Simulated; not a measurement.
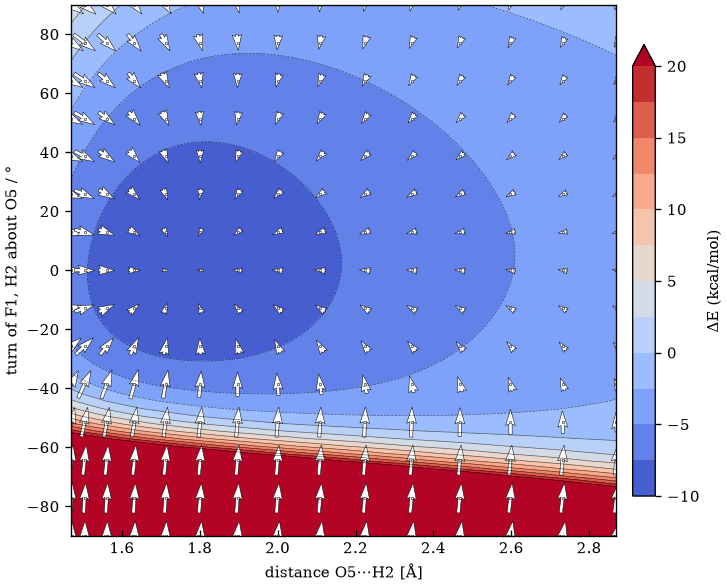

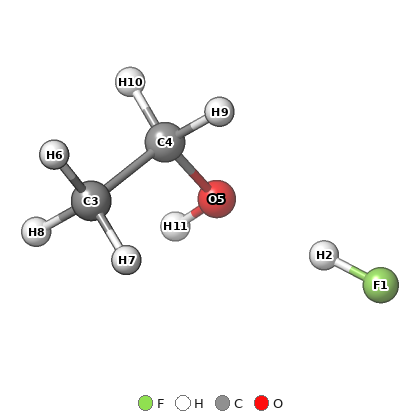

Energy landscape of the pair FH···C₂H₆O. The turn is about an axis along (0.75, 0.63, 0.22) in the frame of the relaxed pair, normal to the line between the partners. Coordinates scanned: (1) distance O5···H2; (2) turn of F1, H2 about O5. Grid: 15 × 15 points. Points are written as (first, second). Energies: kcal/mol, counted from the two partners far apart, frozen as in the relaxed pair, each in its own basis (no counterpoise correction). Method: RHF/def2-SVPD.

In the figure: filled contours, dots at the grid points, arrows along the force (downhill), their lengths compressed, one colour for all values above the top of the scale. Between grid points the surface is interpolated. The second picture is the structure at the lowest point.

What does the map say about the system?

The lowest grid point is at (1.712 Å, 0.0°), −9 kcal/mol from the two partners far apart, frozen as in the relaxed pair, each in its own basis (no counterpoise correction). It is the only kind of minimum in the scanned range. The highest grid point, (1.470 Å, −90.0°), lies 770 kcal/mol above the lowest. Round the minimum the two coordinates are nearly uncoupled.

The values on the grid:

| turn of F1, H2 about O5 ↓, distance O5···H2 → | 1.470 | 1.504 | 1.561 | 1.632 | 1.712 | 1.801 | 1.897 | 2.000 | 2.109 | 2.224 | 2.344 | 2.468 | 2.598 | 2.732 | 2.870 |
| --- | --- | --- | --- | --- | --- | --- | --- | --- | --- | --- | --- | --- | --- | --- | --- |
| 90.0 | 4 | 3 | 1 | −1 | −2 | −3 | −3 | −3 | −3 | −3 | −3 | −3 | −2 | −2 | −2 |
| 77.1 | 1 | 0 | −2 | −3 | −4 | −4 | −5 | −5 | −4 | −4 | −4 | −3 | −3 | −3 | −2 |
| 64.3 | −1 | −2 | −3 | −5 | −5 | −6 | −6 | −6 | −5 | −5 | −5 | −4 | −4 | −3 | −3 |
| 51.4 | −3 | −4 | −5 | −6 | −7 | −7 | −7 | −7 | −6 | −6 | −5 | −5 | −4 | −4 | −3 |
| 38.6 | −4 | −5 | −6 | −7 | −8 | −8 | −8 | −7 | −7 | −6 | −6 | −5 | −5 | −4 | −4 |
| 25.7 | −5 | −6 | −7 | −8 | −9 | −9 | −8 | −8 | −7 | −7 | −6 | −5 | −5 | −4 | −4 |
| 12.9 | −6 | −7 | −8 | −9 | −9 | −9 | −9 | −8 | −8 | −7 | −6 | −6 | −5 | −4 | −4 |
| 0.0 | −7 | −7 | −8 | −9 | −9 | −9 | −9 | −8 | −8 | −7 | −6 | −6 | −5 | −4 | −4 |
| −12.9 | −6 | −7 | −8 | −9 | −9 | −9 | −9 | −8 | −8 | −7 | −6 | −6 | −5 | −4 | −4 |
| −25.7 | −5 | −6 | −7 | −8 | −8 | −8 | −8 | −8 | −7 | −6 | −6 | −5 | −4 | −4 | −3 |
| −38.6 | −1 | −2 | −3 | −5 | −5 | −6 | −6 | −6 | −6 | −5 | −5 | −4 | −4 | −3 | −3 |
| −51.4 | 12 | 10 | 8 | 6 | 4 | 2 | 1 | 0 | −1 | −1 | −2 | −2 | −2 | −2 | −2 |
| −64.3 | 63 | 60 | 54 | 48 | 42 | 36 | 31 | 26 | 21 | 17 | 13 | 10 | 8 | 6 | 4 |
| −77.1 | 270 | 262 | 250 | 234 | 215 | 195 | 174 | 153 | 131 | 111 | 92 | 75 | 59 | 45 | 34 |
| −90.0 | 761 | 756 | 745 | 728 | 703 | 667 | 618 | 559 | 494 | 427 | 361 | 300 | 242 | 189 | 140 |

The whole map (225 points run) took 27 min on 1 thread of Arm Neoverse N1, on a shared host.
